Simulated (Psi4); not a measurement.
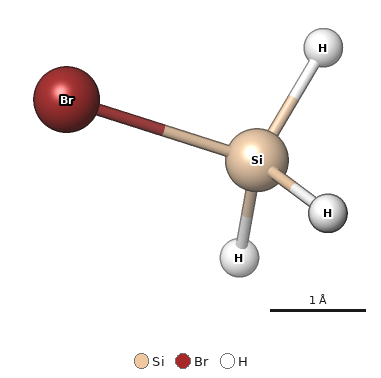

Fig. 1: The input geometry (ball-and-stick view, seen at a tilt). Bond lengths as drawn: Br–Si 2.22 Å and H–Si 1.48 Å.

## Excited-state calculation of SiH$_{3}$Br

- system: SiH$_{3}$Br
- method: CIS/def2-SVP, RHF (Psi4 1.11)

The geometry comes from this level: PBE0-D4/def2-TZVP.

## The input (job.inp)
```python
memory 1600 MB

molecule system {
  0 1
  Si    -0.27858343     0.10601364    -0.08167396
  Br     3.50170030    -1.33250258     1.02659372
  H     -2.01170795    -0.19874250     2.09353309
  H     -1.18211818    -1.38205120    -2.27196103
  H     -0.02930965     2.80730154    -0.76649181
  units bohr
  symmetry c1
}

set basis def2-SVP
set reference rhf
set puream true
set scf_type pk
set save_jk true

from psi4.driver.procrouting.response.scf_response import tdscf_excitations
E, wfn = energy("scf", return_wfn=True)
states = tdscf_excitations(wfn, states=12, tda=True)
```

Hardware: 1 thread of Intel Xeon @ 2.70GHz, 189 GiB of memory available, shared host.

Run as:
```bash
psi4 job.inp job.out -n 1
```

## What the program printed
```
Psi4 1.11 release

   => Loading Basis Set <=

    Name: DEF2-SVP
    Role: ORBITAL
    Keyword: BASIS

         ---------------------------------------------------------
                                   SCF
                              RHF Reference
                        1 Threads,   1525 MiB Core
         ---------------------------------------------------------

  ==> Geometry <==

    Molecular point group: c1
    Full point group: C1

    Geometry (in Bohr), charge = 0, multiplicity = 1:

       Center              X                  Y                   Z               Mass
    ------------   -----------------  -----------------  -----------------  -----------------
         SI          -2.692240129744     1.024481665070    -0.789285511594    27.976926534650
         BR           1.088043600256    -0.414034554930     0.318982168406    78.918337600000
         H           -4.425364649744     0.719725525070     1.385921538406     1.007825032230
         H           -3.595774879744    -0.463583174930    -2.979572581594     1.007825032230
         H           -2.442966349744     3.725769565070    -1.474103361594     1.007825032230

  Running in c1 symmetry.

  Rotational constants: A =      2.82476  B =      0.14317  C =      0.14317 [cm^-1]
  Rotational constants: A =  84684.03225  B =   4292.02414  C =   4292.02330 [MHz]
  Nuclear repulsion =  150.830234156894988

  Charge       = 0
  Multiplicity = 1
  Electrons    = 52
  Nalpha       = 26
  Nbeta        = 26

  ==> Algorithm <==

  SCF Algorithm Type is PK.
  DIIS enabled.
  MOM disabled.
  Fractional occupation disabled.
  Guess Type is SAD.
  Energy threshold   = 1.00e-06
  Density threshold  = 1.00e-06
  Integral threshold = 1.00e-12

  ==> Primary Basis <==

  Basis Set: DEF2-SVP
    Blend: DEF2-SVP
    Number of shells: 29
    Number of basis functions: 65
    Number of Cartesian functions: 69
    Spherical Harmonics?: true
    Max angular momentum: 2

  ==> Integral Setup <==

  Using in-core PK algorithm.
   Calculation information:
      Number of atoms:                   5
      Number of AO shells:              29
      Number of primitives:             63
      Number of atomic orbitals:        69
      Number of basis functions:        65

      Integral cutoff                 1.00e-12
      Number of threads:                 1

  Performing in-core PK
  Using 4603170 doubles for integral storage.
  We computed 87441 shell quartets total.
  Whereas there are 94830 unique shell quartets.

  ==> DiskJK: Disk-Based J/K Matrices <==

    J tasked:                  Yes
    K tasked:                  Yes
    wK tasked:                  No
    Memory [MiB]:             1144
    Schwarz Cutoff:          1E-12

  Minimum eigenvalue in the overlap matrix is 9.8835376740E-03.
  Reciprocal condition number of the overlap matrix is 2.4336746948E-03.
    Using symmetric orthogonalization.

  ==> Pre-Iterations <==

  SCF Guess: Superposition of Atomic Densities via on-the-fly atomic UHF (no occupation information).

   -------------------------
    Irrep   Nso     Nmo
   -------------------------
     A         65      65
   -------------------------
    Total      65      65
   -------------------------

  ==> Iterations <==

                        Total Energy        Delta E     RMS |[F,P]|

   @RHF iter SAD: -2860.67448802184663   -2.86067e+03   0.00000e+00
   @RHF iter   1: -2862.52792622581364   -1.85344e+00   1.62104e-02 ADIIS/DIIS
   @RHF iter   2: -2862.67899453357268   -1.51068e-01   8.59255e-03 ADIIS/DIIS
   @RHF iter   3: -2862.72695417944988   -4.79596e-02   4.32019e-04 ADIIS/DIIS
   @RHF iter   4: -2862.72752141031287   -5.67231e-04   6.02970e-05 DIIS
   @RHF iter   5: -2862.72754321661751   -2.18063e-05   1.46131e-05 DIIS
   @RHF iter   6: -2862.72754409104164   -8.74424e-07   2.94897e-06 DIIS
   @RHF iter   7: -2862.72754412797349   -3.69319e-08   6.31004e-07 DIIS
  Energy and wave function converged.

  ==> Post-Iterations <==

    Orbital Energies [Eh]
    ---------------------

    Doubly Occupied:

       1A   -489.966316     2A    -68.804925     3A    -65.135386
       4A    -58.507008     5A    -58.506051     6A    -58.506051
       7A     -9.827071     8A     -7.442087     9A     -7.435816
      10A     -7.435816    11A     -6.174069    12A     -4.285085
      13A     -4.283528    14A     -4.283528    15A     -3.183864
      16A     -3.181200    17A     -3.181200    18A     -3.174745
      19A     -3.174745    20A     -1.015132    21A     -0.728270
      22A     -0.520916    23A     -0.520915    24A     -0.492370
      25A     -0.417033    26A     -0.417033

    Virtual:

      27A      0.129715    28A      0.175751    29A      0.175752
      30A      0.202406    31A      0.327309    32A      0.440794
      33A      0.445094    34A      0.445095    35A      0.527963
      36A      0.527963    37A      0.599009    38A      0.694892
      39A      0.694894    40A      0.712022    41A      0.735450
      42A      0.735450    43A      0.807757    44A      0.807757
      45A      0.821938    46A      0.955661    47A      0.955661
      48A      1.043199    49A      1.141810    50A      1.141811
      51A      1.345084    52A      1.612563    53A      1.767477
      54A      1.767479    55A      1.904678    56A      1.984675
      57A      1.984677    58A      2.250613    59A      2.467686
      60A      2.467692    61A      3.906076    62A      3.906076
      63A      3.964208    64A      3.964208    65A      4.139691

    Final Occupation by Irrep:
              A
    DOCC [    26 ]
    NA   [    26 ]
    NB   [    26 ]

  @RHF Final Energy: -2862.72754412797349

   => Energetics <=

    Nuclear Repulsion Energy =            150.8302341568949885
    One-Electron Energy =               -4285.9154586724362161
    Two-Electron Energy =                1272.3576803875675978
    Total Energy =                      -2862.7275441279734878

Computation Completed

Properties will be evaluated at   0.000000,   0.000000,   0.000000 [a0]

Properties computed using the SCF density matrix

 Multipole Moments:

 ------------------------------------------------------------------------------------
     Multipole            Electronic (a.u.)      Nuclear  (a.u.)        Total (a.u.)
 ------------------------------------------------------------------------------------

 L = 1.  Multiply by 2.5417464519 to convert [e a0] to [Debye]
 Dipole X            :          9.4923451          -10.0739417           -0.5815966
 Dipole Y            :         -3.6121279            3.8334458            0.2213179
 Dipole Z            :          2.7828640           -2.9533757           -0.1705116
 Magnitude           :                                                    0.6452212

 ------------------------------------------------------------------------------------

	total time  =          2 seconds =       0.03 minutes

******************************************************************************************
**********                               WARNING                                **********
**********       The names of excited state variables changed between 1.5       **********
**********     and 1.6. For a quick solution, remove the symmetry specifier     **********
**********   from the variable name. For full details, see 'Notes on Psivars'   **********
**********                        in the documentation.                         **********
******************************************************************************************

         ---------------------------------------------------------
                         TDSCF excitation energies
         ---------------------------------------------------------

  ==> Options <==

     Residual threshold  : 1.0000e-04
     Initial guess       : denominators
     Reference           : RHF
     Solver type         : TDA (Davidson)

  ==> Requested Excitations <==

      12 singlet states with A symmetry

  ==> Seeking the lowest 12 singlet states with A symmetry

                         Generalized Davidson Solver

  ==> Options <==

    Max number of iterations        = 60
    Eigenvector tolerance           = 1.0000e-04
    Max number of expansion vectors = 2400

  => Iterations <=
                           Max[D[value]]     Max[|R|]   # vectors
  DavidsonSolver iter   1:   4.38947e-01  8.62269e-02     48
  DavidsonSolver iter   2:   8.86300e-03  3.18265e-02     60
  DavidsonSolver iter   3:   3.47902e-04  6.73843e-03     72
  DavidsonSolver iter   4:   1.76699e-05  1.03787e-03     84
  DavidsonSolver iter   5:   5.81254e-07  1.80230e-04     96
  DavidsonSolver iter   6:   1.33627e-08  8.33423e-05     97      Converged

******************************************************************************************
**********                               WARNING                                **********
**********  Length-gauge rotatory strengths are **NOT** gauge-origin invariant  **********
******************************************************************************************

                                    Excitation Energy         Total Energy        Oscillator Strength             Rotatory Strength
     #   Sym: GS->ES (Trans)        au              eV              au          au (length)    au (velocity)    au (length)    au (velocity)
    ---- -------------------- --------------- --------------- --------------- --------------- --------------- --------------- ---------------
     1        A->A (1 A)       0.30158         8.20630        -2862.42597      0.0070          0.0285          0.0000          0.0000
     2        A->A (1 A)       0.30158         8.20631        -2862.42597      0.0070          0.0285         -0.0000         -0.0000
     3        A->A (1 A)       0.36877         10.03469       -2862.35878      0.0000          0.0000          0.0000          0.0000
     4        A->A (1 A)       0.37574         10.22446       -2862.35180      0.0169          0.0154          0.0000          0.0000
     5        A->A (1 A)       0.37574         10.22448       -2862.35180      0.0169          0.0154         -0.0000         -0.0000
     6        A->A (1 A)       0.37976         10.33389       -2862.34778      0.0485          0.0582         -0.0000         -0.0000
     7        A->A (1 A)       0.38638         10.51394       -2862.34116      0.0506          0.0464          0.0000          0.0000
     8        A->A (1 A)       0.38638         10.51397       -2862.34116      0.0506          0.0464         -0.0000         -0.0000
     9        A->A (1 A)       0.41921         11.40735       -2862.30833      0.0817          0.0671          0.0000          0.0000
     10       A->A (1 A)       0.41921         11.40736       -2862.30833      0.0817          0.0671         -0.0000         -0.0000
     11       A->A (1 A)       0.42914         11.67743       -2862.29841      2.0838          1.2302          0.0000          0.0000
     12       A->A (1 A)       0.43172         11.74780       -2862.29582      0.0000          0.0000         -0.0000         -0.0000

Contributing excitations
Only contributions with abs(coeff) > 1.00e-01 will be printed:

Excited State    1 (1 A):   0.30158 au   151.08 nm f = 0.0070
  Sums of squares: Xssq =  1.000000e+00
     25a  ->  27a     0.211058 ( 4.455%)
     26a  ->  27a     0.926139 (85.773%)
     26a  ->  30a     0.209327 ( 4.382%)
     26a  ->  32a    -0.130483 ( 1.703%)

Excited State    2 (1 A):   0.30158 au   151.08 nm f = 0.0070
  Sums of squares: Xssq =  1.000000e+00
     25a  ->  27a     0.926139 (85.773%)
     25a  ->  30a     0.209328 ( 4.382%)
     25a  ->  32a    -0.130484 ( 1.703%)
     26a  ->  27a    -0.211058 ( 4.455%)

Excited State    3 (1 A):   0.36877 au   123.56 nm f = 0.0000
  Sums of squares: Xssq =  1.000000e+00
     22a  ->  28a     0.199776 ( 3.991%)
     23a  ->  29a    -0.199770 ( 3.991%)
     25a  ->  28a    -0.581133 (33.772%)
     25a  ->  29a    -0.333437 (11.118%)
     26a  ->  28a     0.333500 (11.122%)
     26a  ->  29a    -0.581045 (33.761%)

Excited State    4 (1 A):   0.37574 au   121.26 nm f = 0.0169
  Sums of squares: Xssq =  1.000000e+00
     23a  ->  27a     0.440252 (19.382%)
     25a  ->  28a    -0.224405 ( 5.036%)
     25a  ->  29a    -0.566655 (32.110%)
     26a  ->  28a    -0.566789 (32.125%)
     26a  ->  29a     0.224305 ( 5.031%)
     26a  ->  30a    -0.132414 ( 1.753%)

Excited State    5 (1 A):   0.37574 au   121.26 nm f = 0.0169
  Sums of squares: Xssq =  1.000000e+00
     22a  ->  27a    -0.440202 (19.378%)
     25a  ->  28a     0.566712 (32.116%)
     25a  ->  29a    -0.224403 ( 5.036%)
     25a  ->  30a    -0.132392 ( 1.753%)
     26a  ->  28a    -0.224325 ( 5.032%)
     26a  ->  29a    -0.566772 (32.123%)

Excited State    6 (1 A):   0.37976 au   119.98 nm f = 0.0485
  Sums of squares: Xssq =  1.000000e+00
     24a  ->  27a    -0.647591 (41.937%)
     24a  ->  30a    -0.196306 ( 3.854%)
     24a  ->  32a     0.102940 ( 1.060%)
     25a  ->  28a    -0.251732 ( 6.337%)
     25a  ->  29a     0.438817 (19.256%)
     26a  ->  28a    -0.438676 (19.244%)
     26a  ->  29a    -0.251834 ( 6.342%)

Excited State    7 (1 A):   0.38638 au   117.92 nm f = 0.0506
  Sums of squares: Xssq =  1.000000e+00
     23a  ->  27a    -0.761309 (57.959%)
     24a  ->  28a     0.121247 ( 1.470%)
     25a  ->  28a    -0.129761 ( 1.684%)
     25a  ->  29a    -0.305157 ( 9.312%)
     25a  ->  30a     0.200035 ( 4.001%)
     26a  ->  28a    -0.305121 ( 9.310%)
     26a  ->  29a     0.129768 ( 1.684%)
     26a  ->  30a     0.325169 (10.573%)

Excited State    8 (1 A):   0.38638 au   117.92 nm f = 0.0506
  Sums of squares: Xssq =  1.000000e+00
     22a  ->  27a     0.761328 (57.962%)
     24a  ->  29a    -0.121245 ( 1.470%)
     25a  ->  28a     0.305083 ( 9.308%)
     25a  ->  29a    -0.129758 ( 1.684%)
     25a  ->  30a     0.325190 (10.575%)
     26a  ->  28a    -0.129740 ( 1.683%)
     26a  ->  29a    -0.305122 ( 9.310%)
     26a  ->  30a    -0.200050 ( 4.002%)

Excited State    9 (1 A):   0.41921 au   108.69 nm f = 0.0817
  Sums of squares: Xssq =  1.000000e+00
     23a  ->  27a     0.370356 (13.716%)
     23a  ->  30a     0.233805 ( 5.466%)
     24a  ->  28a    -0.227636 ( 5.182%)
     25a  ->  27a    -0.100527 ( 1.011%)
     25a  ->  30a     0.386481 (14.937%)
     25a  ->  31a     0.102930 ( 1.059%)
     26a  ->  27a    -0.180751 ( 3.267%)
     26a  ->  30a     0.694908 (48.290%)
     26a  ->  31a     0.185072 ( 3.425%)

Excited State   10 (1 A):   0.41921 au   108.69 nm f = 0.0817
  Sums of squares: Xssq =  1.000000e+00
     22a  ->  27a    -0.370370 (13.717%)
     22a  ->  30a    -0.233799 ( 5.466%)
     24a  ->  29a     0.227636 ( 5.182%)
     25a  ->  27a    -0.180751 ( 3.267%)
     25a  ->  30a     0.694904 (48.289%)
     25a  ->  31a     0.185074 ( 3.425%)
     26a  ->  27a     0.100526 ( 1.011%)
     26a  ->  30a    -0.386477 (14.936%)
     26a  ->  31a    -0.102931 ( 1.059%)

Excited State   11 (1 A):   0.42914 au   106.17 nm f = 2.0838
  Sums of squares: Xssq =  1.000000e+00
     22a  ->  29a    -0.248179 ( 6.159%)
     23a  ->  28a    -0.248184 ( 6.160%)
     24a  ->  27a     0.648730 (42.085%)
     24a  ->  31a    -0.102810 ( 1.057%)
     25a  ->  28a    -0.225438 ( 5.082%)
     25a  ->  29a     0.392845 (15.433%)
     26a  ->  28a    -0.392838 (15.432%)
     26a  ->  29a    -0.225440 ( 5.082%)

Excited State   12 (1 A):   0.43172 au   105.54 nm f = 0.0000
  Sums of squares: Xssq =  1.000000e+00
     22a  ->  28a     0.667394 (44.541%)
     23a  ->  29a    -0.667376 (44.539%)
     25a  ->  28a     0.169068 ( 2.858%)
     26a  ->  29a     0.169070 ( 2.858%)

******************************************************************************************
**********                               WARNING                                **********
**********       The names of excited state variables changed between 1.5       **********
**********     and 1.6. For a quick solution, remove the symmetry specifier     **********
**********   from the variable name. For full details, see 'Notes on Psivars'   **********
**********                        in the documentation.                         **********
******************************************************************************************

    Psi4 run time: 0:00:04.43
```

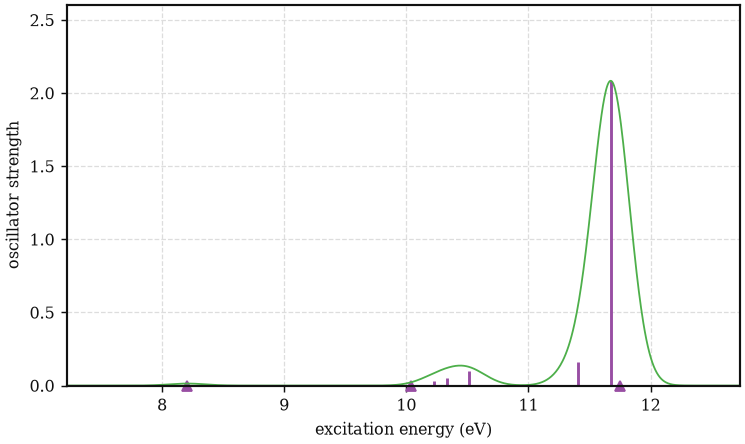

Fig. 2: Computed excitations as sticks (degenerate states added up, dark ones marked on the axis), with a Gaussian envelope of 0.35 eV full width at half maximum, scaled to the tallest. Of the 12 states the lowest lies at 8.21 eV (f = 0.007); the strongest line is at 11.68 eV, or 106 nm (f = 2.084).

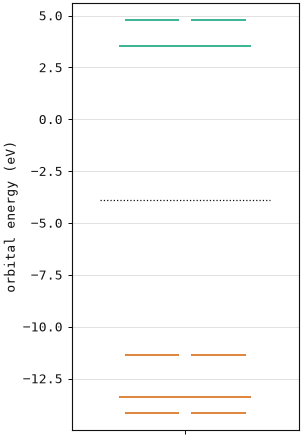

Fig. 3: Orbital energies near the frontier (SCF reference); the dotted line parts filled from empty levels, and levels within 0.02 eV of each other stand side by side. Highest filled −11.35 eV, lowest empty 3.53 eV, 14.88 eV apart.

## Key numbers

```csv
quantity,value
outcome,converged
total energy,−2862.727544 hartree
basis functions,65
HOMO of the SCF reference,−11.35 eV
LUMO of the SCF reference,3.53 eV
lowest excitation,8.21 eV
wall time,6.3 s
peak memory,0.25 GiB
```
